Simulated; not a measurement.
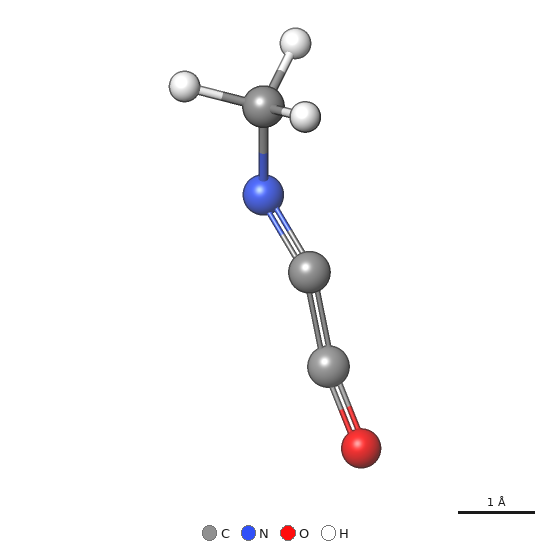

The picture shows the input geometry.

The calculation was set up as follows.

```yaml
crystal:
  periodic: [false, false, false]
  atoms:
    - {symbol: C, position_ang: [-0.498550, -0.968538, 0.822109]}
    - {symbol: N, position_ang: [0.537959, -0.074069, 0.368528]}
    - {symbol: C, position_ang: [0.292402, 0.656116, -0.619028]}
    - {symbol: C, position_ang: [0.920715, 1.590305, -1.349708]}
    - {symbol: O, position_ang: [1.060493, 2.380047, -2.188725]}
    - {symbol: H, position_ang: [-0.702522, -0.741021, 1.872437]}
    - {symbol: H, position_ang: [-0.097123, -1.985876, 0.801003]}
    - {symbol: H, position_ang: [-1.421175, -0.914165, 0.237586]}
basis:
  gaussian: {orbitals: def2-SVP}
hamiltonian: {xc: {name: PBE}}
md: {timestep: 1 fs, n_steps: 30, ensemble: nvt_langevin, temperature: 1000, initial_velocities: maxwell_boltzmann, friction: 0.01, seed: 837}
```

It was started with:

```sh
dft run in.yaml --threads 2 --pin off --events-out ev --progress --plain --max-ram 4352MiB
```

Output (its end):

```
mean field -6680.76903145 eV, -245.5137335179 hartree, gradient 2.4e-5 eV, S^2 0.000000; 1 other end points of the search recorded, 0 dependent functions left out
the calculation of the forces begins
reference -6680.76905829 eV, -245.5137345044 hartree; 18, 18 occupied and 67, 67 virtual orbitals, 963 factors
md step    30: t =    30.00 fs  T =   581.3 K  F+E_penalty+E_count = -6680.76903145 eV  E_kin = 0.601126 eV  (32 SCF iters)
Total energy: -6680.76905829 eV, -245.5137345044 hartree
Atom 0 at    -0.396677    -1.150926     0.768404 Å, force    -4.463538    -1.280677    -0.078407 eV/Å
Atom 1 at     0.397187    -0.140539     0.229007 Å, force     0.871654     0.573705    -0.182497 eV/Å
Atom 2 at     0.188876     0.768298    -0.604464 Å, force    -0.153632    -0.729548     0.353621 eV/Å
Atom 3 at     1.035259     1.663622    -1.317093 Å, force    -0.553473    -0.514199     0.552855 eV/Å
Atom 4 at     0.987532     2.381153    -2.245334 Å, force     0.387325     0.841739    -0.778728 eV/Å
Atom 5 at    -0.764466    -0.942356     1.847890 Å, force     1.256757    -0.358759    -0.970420 eV/Å
Atom 6 at     0.016030    -2.178125     0.592686 Å, force     0.497147     0.499751     0.703286 eV/Å
Atom 7 at    -1.534561    -1.361217     0.291324 Å, force     2.157760     0.967988     0.400290 eV/Å
Dipole moment:    -0.164447    -0.372265     0.314702 e Å
```

The run converged.

Cost: the run behind this (8 atoms in its input) took 33 s of wall time on 2 threads of Arm Neoverse V1. The host was shared, so the time is rough. The program was a development build.
